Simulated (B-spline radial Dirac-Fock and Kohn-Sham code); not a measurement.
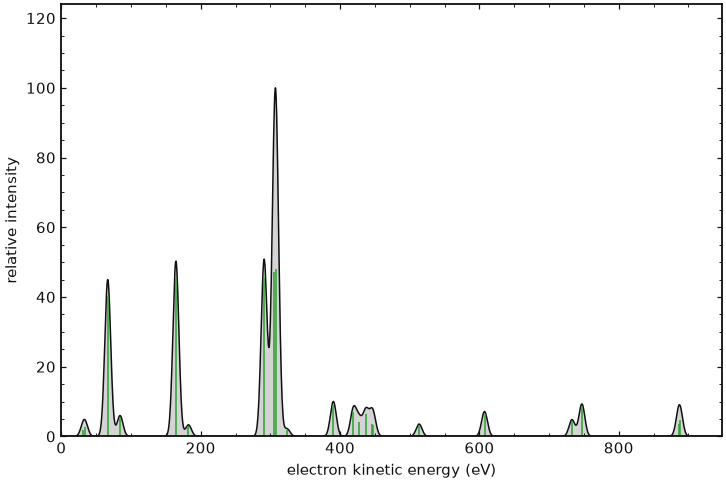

Auger and Coster–Kronig groups that fill an N4 (4d3/2) hole, broadened by 10 eV full width. Kinetic energies count from the vacuum level; very weak lines are left out. System: atomic Fm ([Rn] 5f10 6d2 7s2), which is not the ground configuration. Level of theory: independent-particle Coulomb rates on relativistic LDA orbitals, configuration-average energies from Dirac–Fock; calculated with a radial B-spline solver. Widths ruled by Coster–Kronig decay come out up to twice the measured ones in this model.

Which group is strongest?

Answer. N4-N7O4 at 308.7 eV, 15 % of the non-radiative width.
